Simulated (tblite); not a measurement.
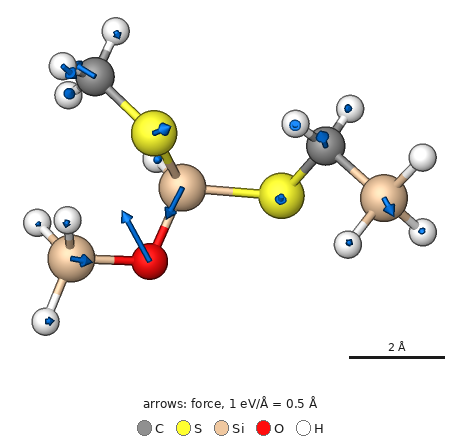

Starting geometry of C2H12OS2Si3 with the computed forces as blue arrows. A ball-and-stick model, seen face on.

Level of theory: GFN2-xTB geometry optimisation, gas phase in tblite 0.8.0. 

> What follows when this structure is relaxed?

It isn't relaxed: the largest force vector, on the O atom, is 2.57 eV/Å. The final displacements follow the starting forces only in part (cosine between the two patterns 0.30). After 136 geometry steps the energy has fallen by 101.3 kJ/mol. The largest moves after the best rigid fit, 1.37 Å, are those of O and H atoms. Largest moves by element: H 1.37 Å, O 1.37 Å, S 0.96 Å, Si 0.53 Å, C 0.39 Å. Among the contacts that change: O–Si 1.710 → 1.608 Å, O–Si 1.730 → 1.632 Å, C–H 1.118 → 1.085 Å, C–S 1.807 → 1.832 Å. Among the angles between lasting bonds that change: Si–O–Si 111.7° → 151.2°, Si–S–C 113.3° → 100.5°, C–S–Si 110.1° → 98.9°. Among other motions, groups turn about O–Si by about 120°, O–Si by about 105°, S–Si by about 65°. The run took 1.8 s on 1 thread of Arm Neoverse V1, with other jobs on the host.
